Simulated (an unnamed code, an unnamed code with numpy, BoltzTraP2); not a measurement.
## CsKF2 (invented, CuAu-ordered zincblende type): polar coupling, polarons and model mobilities

Wanted: Fröhlich constants, polaron energies and a first estimate of mobilities in CsKF2 (invented, CuAu-ordered zincblende type). The cell was relaxed beforehand at this level; its volume lies 3.3 % under that of the starting entry.

Main program and level: unnamed code; DFT PBE, scalar-relativistic, plane waves, PAW.

## (1) The structure

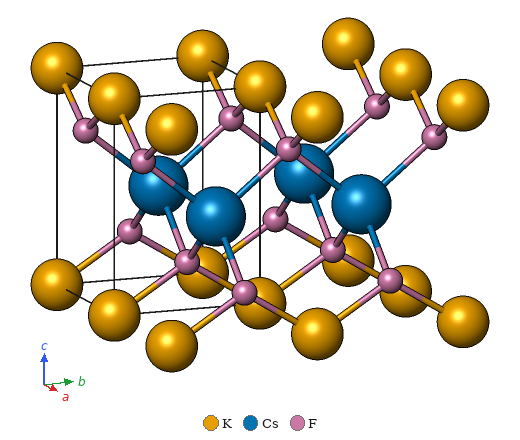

Start, viewed slightly off an axis; potassium orange, caesium blue, fluorine pink. 2×2×1 cells are drawn. Some periodic images of atoms are drawn too.

Structure file:

```cif
data_structure
_symmetry_space_group_name_H-M 'P 1'
_symmetry_Int_Tables_number 1
_cell_length_a 4.4476
_cell_length_b 4.4476
_cell_length_c 6.2967
_cell_angle_alpha 90.000
_cell_angle_beta 90.000
_cell_angle_gamma 90.000
_cell_volume 124.56
loop_
_atom_site_label
_atom_site_type_symbol
_atom_site_fract_x
_atom_site_fract_y
_atom_site_fract_z
_atom_site_occupancy
K1 K 0.00000 0.00000 0.00000 1
Cs2 Cs 0.50000 0.50000 0.50000 1
F3 F 0.00000 0.50000 0.21808 1
F4 F 0.50000 0.00000 0.78192 1
```

## (2) Tighter thresholds

The runs that follow take small differences, which need a base closer to rest than an ordinary relaxation gives.

Input file input.yaml:

```yaml
crystal:
  lattice:
    - [4.4476447792, 0.0, 0.0]
    - [0.0, 4.4476447792, 0.0]
    - [0.0, 0.0, 6.2966908614]
  atoms:
    - { symbol: K, position: [0.0, 0.0, 0.0] }
    - { symbol: Cs, position: [0.5, 0.5, 0.5] }
    - { symbol: F, position: [0.0, 0.5, 0.2180778821] }
    - { symbol: F, position: [0.5, 0.0, 0.7819221179] }
kpoints:
  mp_grid: { grid: [6, 6, 4] }
hamiltonian:
  xc: pbe
scf:
  occupations: { method: fixed }
output:
  forces: true
  stress: true
  eigenvalues: true
relax:
  adjacent_minimum: "off"
  f_tol: 0.001
  max_steps: 60
  cell: { stress_tol: 0.01 }
```

The run is started by

```bash
$ dft run input.yaml --threads 2 --pin off --max-ram 5120MiB --backend cpu --events-out ev --progress --plain --runs-dir out
```

Numbers of over 12 decimals in the logs are rounded to 6 here.

Output:

```text
Engine: dft, aarch64-unknown-linux-gnu
Pseudopotentials: kind: paw
Pseudopotential: K, paw, valence charge 9, recommended cutoff 420 eV (normal), K.paw
Pseudopotential: Cs, paw, valence charge 9, recommended cutoff 420 eV (normal), Cs.paw
Pseudopotential: F, paw, valence charge 7, recommended cutoff 420 eV (normal), F.paw
Functional definition: PBE
  parameter kappa = 0.804
[...]
F+E_penalty+E_count = -8830.12825462 eV   max|allowed force component| = 4.071e-4 eV/Å   (the final SCF, on the basis selected at the relaxed cell)
  cell:  # Å, volume = 124.4948 Å³
    - [4.446686, 0.0, 0]
    - [0.0, 4.446686, 0.0]
    - [0, 0.0, 6.296197]
  atoms:
    - { symbol: K, position: [0, 0.0, 0] }
    - { symbol: Cs, position: [0.5, 0.5, 0.5] }
    - { symbol: F, position: [0, 0.5, 0.218079] }
    - { symbol: F, position: [0.5, 0.0, 0.781921] }
[key lines of the parts left out:]
SCF converged after 6 iterations
Free energy (F): -8830.128255 eV
Fermi energy:    0.383862 eV
P = ⅓ Tr σ = -0.0006 GPa (-0.006 kbar)
```

It took 12 s on 2 threads of Arm Neoverse V2, shared host; peak memory 0.37 GiB; 23 s of CPU time.

Little changed from the start: no atom moved by 0.005 Å and no cell edge by 0.1 %.

This step gave:

- free energy: -8830.1283 eV
- pressure: -6.16e-4 GPa
- energy per atom: -2207.5321 eV
- volume per atom: 31.12 Å³
- VBM k: -0.5, -0.5, 0
- CBM k: 0, 0, 0
- gap on the ground-state mesh: 4.545 eV
- direct gap on the ground-state mesh: 4.788 eV

## (3) Effective masses

The curvature is taken from levels at small steps around each extremum, in 13 directions and at two step lengths.

Input file input.yaml:

```yaml
crystal:
  lattice:
    - [4.4466862271, 0.0, 0.0]
    - [0.0, 4.4466862271, 0.0]
    - [0.0, 0.0, 6.2961968927]
  atoms:
    - { symbol: K, position: [0.0, 0.0, 0.0] }
    - { symbol: Cs, position: [0.5, 0.5, 0.5] }
    - { symbol: F, position: [0.0, 0.5, 0.2180786511] }
    - { symbol: F, position: [0.5, 0.0, 0.7819213489] }
kpoints:
  mp_grid: { grid: [6, 6, 4] }
hamiltonian:
  xc: pbe
scf:
  occupations: { method: gaussian, width: 0.01 }
  n_extra_bands: 10
output:
  eigenvalues: true
  eigenstates:
    kpoints:
      - [0.0, 0.0, 0.0]
      - [0.005661697, 0.0, 0.0]
      - [0.0, 0.005661697, 0.0]
      - [0.0, 0.0, 0.008016567]
      - [0.004003424, 0.004003424, 0.0]
      - [0.004003424, -0.004003424, 0.0]
      - [0.004003424, 0.0, 0.005668569]
      - [0.004003424, 0.0, -0.005668569]
      [... 98 more points cut here ...]
checkpoint:
  read: start.run
  write: ck
  compress: false
  write_wavefunctions: false
  write_every: 100000
```

Output:

```text
Warning: checkpoint.read: basis.xc_grid differs: saved 2, current 1 (points along each axis for each point of the dense box; where the key is left out runs that use forces, runs that use the stress, dielectric runs by a finite field, finite-displacement phonons, runs of phonons.displacement_patterns under a GGA or a meta-GGA, phonons by method: dfpt, dielectric runs by the response, runs on support functions, runs on [...]
[...]
--- Band table (eV; the first three rows and the last of 30) ---
  k-point 0: bands = [... 12 lower, -0.1589, -0.1153, 0.1414, 0.1414, 4.9284, 7.1993, 7.3473, 10.3674, ... 6 higher]
  k-point 1: bands = [... 12 lower, -0.1345, -0.1345, 0.1153, 0.1153, 5.2901, 7.0716, 7.5663, 9.4956, ... 6 higher]
  k-point 2: bands = [... 12 lower, -0.1039, -0.1039, 0.0822, 0.0822, 5.8961, 6.6448, 8.1625, 8.4492, ... 6 higher]
  k-point 29: bands = [... 12 lower, -0.0808, 0.1518, 0.1518, 0.2447, 6.7164, 7.5706, 7.5706, 8.7606, ... 6 higher]
[key lines of the parts left out:]
SCF converged after 3 iterations
Free energy (F): -8830.128488 eV
Fermi energy:    2.656088 eV
```

Wall time 17 s (2 threads); peak memory 0.43 GiB; 35 s of CPU time.

This step gave:

```
free energy                         : -8830.1285 eV
gap                                 : 4.545 eV
direct gap on the ground-state mesh : 4.787 eV
least direct gap at the extrema     : 4.787 eV
```

Principal masses from central differences at 0.008 and 0.03 1/Å; none where several bands meet, where no mass tensor could be fitted or where the gap at the point is too small for a parabola. Band extrema:

| band | point | k1 | k2 | k3 | valleys in the zone | degeneracy | E - E_VBM (eV) | direct gap there (eV) | m1 (m_e) | m2 (m_e) | m3 (m_e) | DOS mass of one valley (m_e) | conductivity mass (m_e) | non-parabolicity (1/eV) |
| --- | --- | --- | --- | --- | --- | --- | --- | --- | --- | --- | --- | --- | --- | --- |
| conduction | Γ | 0 | 0 | 0 | 1 | 1 | 4.545 | 4.787 | 0.543 | 0.543 | 0.611 | 0.565 | 0.564 | - |
| valence | M | -0.5 | -0.5 | 0 | 1 | 1 | 0 | 6.182 | 4 | 4.31 | 4.31 | 4.2 | 4.2 | - |

The refined gap is 4.545 eV, within a few meV of the value on the ground-state mesh. Spin–orbit coupling is left out, and with these heavy atoms it can move the edges and change the masses.

## (4) Deformation potentials

Levels of different cells share no zero. Differences between bands need none; single edges are taken against the potential at the nuclei and a deep semicore band.

This step: DFT PBE, scalar-relativistic, plane waves, PAW (unnamed code with numpy post-processing).

Numbers from this step:

```yaml
modulus_for_uniform_scaling_voigt: 17.1 GPa
conduction_volume_potential: 1.121 eV, from the deepest semicore band
valence_volume_potential: 2.95 eV, from the deepest semicore band
longitudinal_constants: 23.5, 23.5, 18.2 GPa, along x, y and z of the run's Cartesian frame, ions relaxed
effective_acoustic_potentials: 1.09, 2.91 eV, electrons and holes, as the scattering model takes them: the volume part, with a shear part where a uniaxial potential or b and d were obtained; below cubic symmetry the r.m.s. over the strain directions that were run, each counted once
bulk_modulus: 17.1 GPa
volume_deformation_potential_of_the_gap: -1.828 eV, dE_gap/dlnV
pressure_coefficient_of_the_gap: 107.6 meV/GPa
```

Central differences at +-0.005; hydro per unit volume strain; mean over a degenerate set; potential at the nuclei: smooth potential under a Gaussian of 0.2 Å, mean over atoms; neither reference gives absolute potentials. Deformation, by row:

| strain | band | point | kx (Å⁻¹) | ky (Å⁻¹) | kz (Å⁻¹) | dE/d(strain), from the electrostatic potential at the nuclei (eV) | the same from the deepest semicore band (eV) | lowest branch less the mean (eV) | highest branch less the mean (eV) |
| --- | --- | --- | --- | --- | --- | --- | --- | --- | --- |
| hydro | conduction | Γ | 0 | 0 | 0 | -0.934 | 1.121 | - | - |
| hydro | valence | M | -0.707 | -0.707 | 0 | 0.895 | 2.95 | - | - |
| xx | conduction | Γ | 0 | 0 | 0 | -0.964 | 1.324 | - | - |
| xx | valence | M | -0.707 | -0.707 | 0 | 0.818 | 3.106 | - | - |
| zz | conduction | Γ | 0 | 0 | 0 | -0.854 | 0.788 | - | - |
| zz | valence | M | -0.707 | -0.707 | 0 | 1.057 | 2.699 | - | - |

One per cent more volume, by uniform scaling, moves the gap of 4.54 eV by -18 meV.

## (5) Linear response at Γ

Polar scattering is set by the two dielectric constants and the longitudinal optical modes, which linear response at the zone centre gives.

This step: DFT PBE, scalar-relativistic, plane waves, PAW (unnamed code).

input.yaml, the sections that differ from step 3:

```yaml
scf:
  occupations: { method: fixed }
output:
  eigenvalues: true
phonons:
  method: dfpt
  dielectric: true
  rigid_motions: translations
# crystal, kpoints, hamiltonian: as in step 3
# checkpoint: removed
```

Output:

```text
[...]
Crystal: 4 atoms, lattice volume = 124.495 Å³
Basis set: ecut = 420 eV, 2477 PW (Γ), exchange–correlation on 60×60×90 points (8 copies of the dense FFT grid, shifted against one another)
Bands: 20, of which v1, the nominal top of the filled ones, is band 16 counted from 1 (15 counted from 0)
Symmetry: 8 space group operations
k-points: 76 of 144 (irreducible under 1 space group operation, time reversal used)
[...]
optical modes at Γ + LO–TO along q̂ = [1.0000, 0.0000, 0.0000]:
      ω (cm⁻¹)  modes    IR ((D/Å)²/amu)
[...]
optical modes at Γ + LO–TO along q̂ = [0.0000, 1.0000, 0.0000]:
      ω (cm⁻¹)  modes    IR ((D/Å)²/amu)
[...]
optical modes at Γ + LO–TO along q̂ = [0.0000, 0.0000, 1.0000]:
      ω (cm⁻¹)  modes    IR ((D/Å)²/amu)
[...]
153.62      2             3.0978
        180.36      2             5.2401
        212.40      1             0.0000
        262.35      1             4.3671
[key lines of the parts left out:]
SCF converged after 8 iterations
Free energy (F): -8830.128255 eV
Fermi energy:    0.383865 eV
```

The job ended after 1.7 min (2 threads; peak memory 1.1 GiB; 3.4 min of CPU time).

Numbers from this step:

```
free energy                         : -8830.1283 eV
point group                         : -42m
direct gap on the ground-state mesh : 4.788 eV
```

ε∞:

```
1.89 0.00 0.00
0.00 1.89 0.00
0.00 0.00 1.88
```

ε₀ (ions relaxed, fixed cell):

```
4.44 0.00 0.00
0.00 4.44 0.00
0.00 0.00 4.59
```

Born charge (rows field, columns displacement) (e), principal values of the symmetric part by kind of site:

| atom | atoms with these values | low | middle | high | mean |
| --- | --- | --- | --- | --- | --- |
| K1 | 1 | 1.11 | 1.12 | 1.12 | 1.11 |
| Cs2 | 1 | 1.17 | 1.17 | 1.25 | 1.20 |
| F3 | 2 | -1.26 | -1.18 | -1.03 | -1.16 |

In full for F3:

```
-1.26  0.00  0.00
 0.00 -1.03  0.00
 0.00  0.00 -1.18
```

Transverse modes. Lines of the infrared spectrum (strongest = 100):

| position (cm⁻¹) | label | IR intensity ((D/A)^2/amu), degenerate modes summed, relative |
| --- | --- | --- |
| 59 | E | 0.3 |
| 118 | B2 | 5.0 |
| 154 | E | 59 |
| 172 | B2 | 79 |
| 180 | E | 100 |
| 212 | A1 | 0.0 |

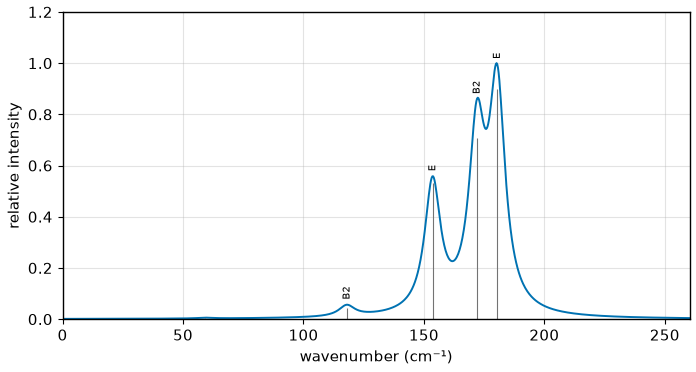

The infrared spectrum, broadened with Lorentzians of width 8 cm⁻¹; bars mark the lines.

No LO-TO term; unit eigenvectors of the mass-weighted matrix. Modes at Γ, with each element's share of the kinetic energy:

| mode | frequency (cm⁻¹) | symmetry | K % | Cs % | F % |
| --- | --- | --- | --- | --- | --- |
| 1 | 0.0 | - | 19 | 63 | 18 |
| 2 | 0.0 | - | 19 | 63 | 18 |
| 3 | 0.0 | - | 19 | 63 | 18 |
| 4 | 59.2 | E | 46 | 27 | 27 |
| 5 | 59.2 | E | 46 | 27 | 27 |
| 6 | 118.0 | B2 | 46 | 36 | 18 |
| 7 | 153.6 | E | 0 | 10 | 90 |
| 8 | 153.6 | E | 0 | 10 | 90 |
| 9 | 172.0 | B2 | 35 | 1 | 64 |
| 10 | 180.4 | E | 35 | 0 | 65 |
| 11 | 180.4 | E | 35 | 0 | 65 |
| 12 | 212.4 | A1 | 0 | 0 | 100 |

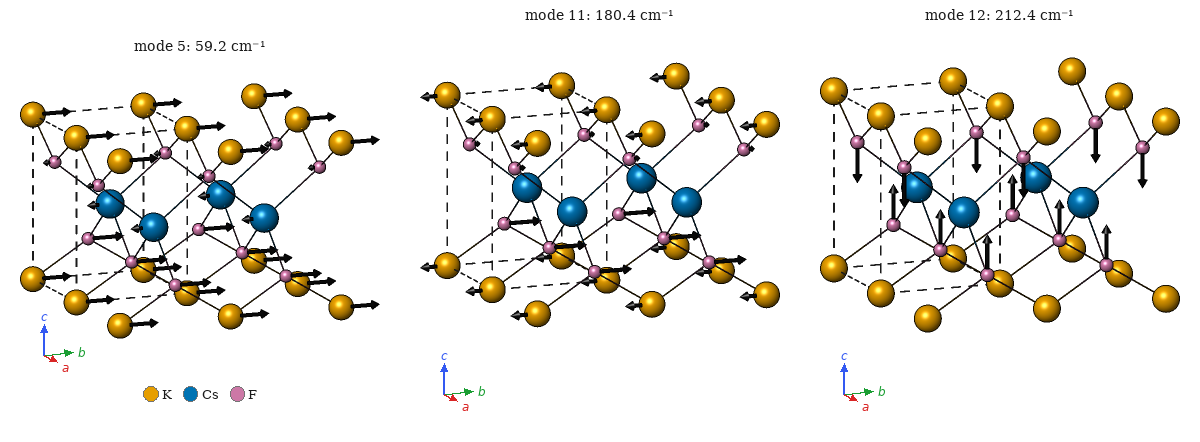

Displacement patterns of modes 5, 11 and 12 at Γ; arrows are exaggerated. 2×2×1 cells are drawn. Some periodic images of atoms are drawn too.

The ions raise the dielectric constant from 1.89 to 4.49, as means over the axes. At Γ itself the modes leave out the LO-TO term; with it the longitudinal polar modes lie above their transverse partners.

## (6) Models fed with these numbers

The masses and dielectric data now enter closed formulas: Feynman's polaron for polar coupling.

This step: DFT PBE, scalar-relativistic, plane waves, PAW (unnamed code with numpy post-processing).

Isotropic Froehlich model, one effective LO mode; binding, v, w, mass and radius near 0 K, while the mobility takes v and w at 300 K. Polarons, by row:

| carrier | Froehlich alpha | alpha hw (meV) | Feynman binding energy (meV) | v | w | model mass v²/w² (band masses) | radius (Å) | Hellwarth mobility at 300 K (cm²/Vs) |
| --- | --- | --- | --- | --- | --- | --- | --- | --- |
| electron | 4.77 | 152 | 166 | 3.92 | 2.14 | 3.37 | 15.2 | 4.59 |
| hole | 13 | 416 | 670 | 22.3 | 1.1 | 409 | 1.96 | 0.042 |

Polar modes alone. Electron mobility, Hellwarth polaron against temperature:

| temperature (K) | electron mobility, Hellwarth polaron (cm²/Vs) |
| --- | --- |
| 100 | 27.6 |
| 150 | 10.3 |
| 200 | 6.62 |
| 300 | 4.59 |
| 400 | 3.98 |
| 500 | 3.68 |
| 700 | 3.36 |

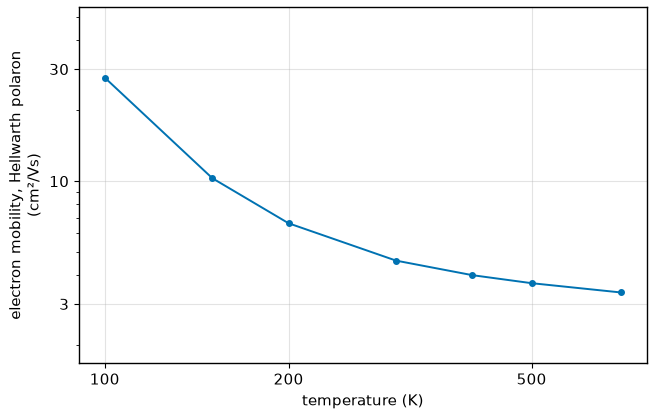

Electron mobility, Hellwarth polaron against temperature.

Polar modes alone. Hole mobility, Hellwarth polaron against temperature:

| temperature (K) | hole mobility, Hellwarth polaron (cm²/Vs) |
| --- | --- |
| 100 | 4.35 |
| 150 | 0.584 |
| 200 | 0.169 |
| 300 | 0.042 |
| 400 | 0.0241 |
| 500 | 0.0206 |
| 700 | 0.0222 |

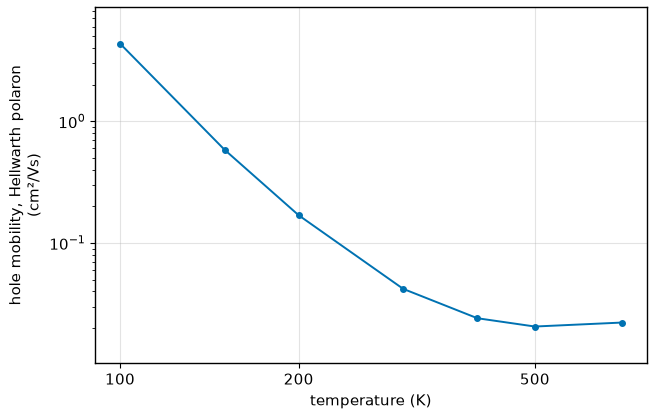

Hole mobility, Hellwarth polaron, plotted against temperature.

Formulas: α = (e²/4πε₀ħ)(1/ε∞ − 1/ε₀)√(m/2ħω) with the density-of-states mass of one valley; Feynman's variational v and w at temperature (Ōsaka), with Hellwarth's mobility on the conductivity mass; acoustic rate ∝ D² kT g(E)/C; Brooks–Herring impurities; elastic rates added at each energy, and the polar term solved with its in-scattering on Rode's ladder of energies E ± ħω; hydrogenic level 13.6 eV · m/ε₀² on the conductivity mass.

The models took:

| Quantity | Value |
| --- | --- |
| masses from | DFT PBE, scalar-relativistic, plane waves, PAW  |
| coupling from | DFT PBE, scalar-relativistic, plane waves, PAW  |
| ε∞ | 1.886  |
| ε static | 4.489  |
| LO energy | 31.98 meV, effective (Hellwarth-Biaggio B) |
| longitudinal modulus | 21.7 GPa |
| potential reference | deepest semicore band  |
| electron DOS mass | 0.565 m_e, one valley and band |
| electron conductivity mass | 0.564 m_e |
| electron valleys or bands | 1  |
| hole DOS mass | 4.2 m_e, one valley and band |
| hole conductivity mass | 4.2 m_e |
| hole valleys or bands | 1  |

## (7) Outcome

| Property | Result |
| --- | --- |
| electron polaron | α = 4.77, binding 166 meV, Hellwarth mobility (polar modes) 4.59 cm²/Vs at 300 K |
| hole polaron | α = 13, binding 670 meV, Hellwarth mobility (polar modes) 0.042 cm²/Vs at 300 K |

In words: The electron couples with intermediate strength. The hole couples strongly (α over 6): the continuum model fails near the lattice spacing, and a small polaron is likely. No relaxation-time mobility is given for the electron: its polar coupling is too strong for a scattering picture. No relaxation-time mobility is given for the hole: its polar coupling is too strong for a scattering picture. The continuum model cannot tell whether a carrier traps itself on a few atoms, as holes do in many halides and oxides. The polaron radius of the hole lies under the size of the cell, where the continuum picture fails. These are closed-form models on parabolic, isotropic bands, good for trends. They leave out intervalley, optical deformation and piezoelectric scattering, so where polar coupling is weak the mobilities can be several times too high, for holes up to ten times. Semilocal functionals usually give gaps that are too small, and light masses that are too light along with them. Spin–orbit coupling is left out, which can shift and split bands of the heavier elements. The structure was built on a prototype and is not known to exist; its stability against other structures was not tested. Heavy hole masses rest on level differences of a few meV, which the changing plane-wave count disturbs at this cutoff; they can be off by a quarter.

[Launcher and loader lines and one remark on files are left out of these logs.]

[Logs are printed without paths, hosts, clocks, repeated set-up lines and the standing remarks that a program may print on its own settings, such as how far it seeks lower states.]

[Hosts, paths, dates, database ids (printed as entryN), source tags and the programs' standing remarks are cut or masked in the printed files.]
